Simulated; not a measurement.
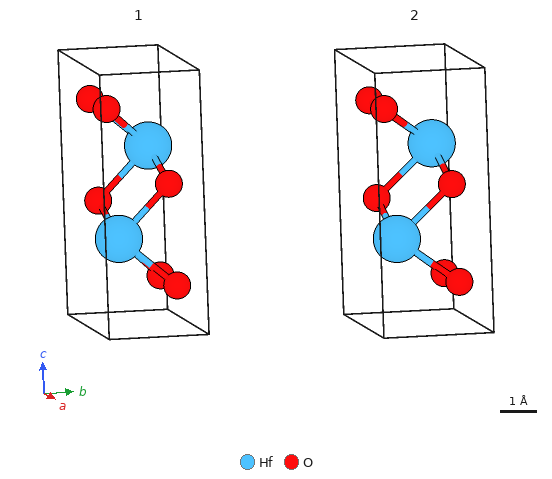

Two geometries of a crystal of HfO3 (a generated structure, set up in P2_1/m) (coarse preliminary run), drawn at one scale. One is the start of a relaxation, the other its converged end. A ball-and-stick model of the cell of the calculation, seen slightly off an axis.

All numbers below come from an electronic-structure code, DFT PBEsol, scalar-relativistic, plane waves, PAW. Set-up: plane-wave cutoff 420 eV; k-point mesh 6 × 6 × 4; occupations gaussian; smearing width 0.1 eV; no spin polarisation; cell and atoms relaxed; force threshold 0.05 eV/Å; at most 80 steps.

**Which of the two is the end point?**

Structure 2 is the relaxed one. The energy falls by 191 meV per atom in 7 accepted moves (9 points after the start). Largest force component: 2.5 eV/Å at the start, 0.02 eV/Å at the end. The pressure goes from 9.40 to 0.09 GPa. At 2 points the geometry stayed and the basis and grid were re-selected for the new cell (energy shift of 12.1 meV per atom at most each time). The largest moves relative to the cell, 0.097 Å, are those of O atoms. By element the largest moves are O 0.097 Å, Hf 0.035 Å. The volume changes by +7.1 %, with a 4.153 → 4.023 Å (−3.1 %), b 2.911 → 3.209 Å (+10.2 %), c 7.418 → 7.431 Å (+0.2 %), β 97.6° → 96.9°. Some distances before and after: Hf–Hf 2.911 → 3.209 Å, O–O 1.673 → 1.486 Å, Hf–O 2.086 → 2.182 Å, Hf–Hf 3.375 → 3.451 Å. Among the angles between lasting bonds that change: Hf–O–Hf 88.0° → 98.2°, Hf–O–Hf 88.5° → 94.7°, Hf–O–Hf 141.2° → 135.5°. The space group stays P2_1/m (No. 11). Cost: 22 s on 4 threads of Intel(R) Xeon(R) 6975P-C (Granite Rapids) (shared host), peak memory 0.63 GiB.

Limits of the set-up: layers or molecules are held without a dispersion correction, so their spacing is unreliable.
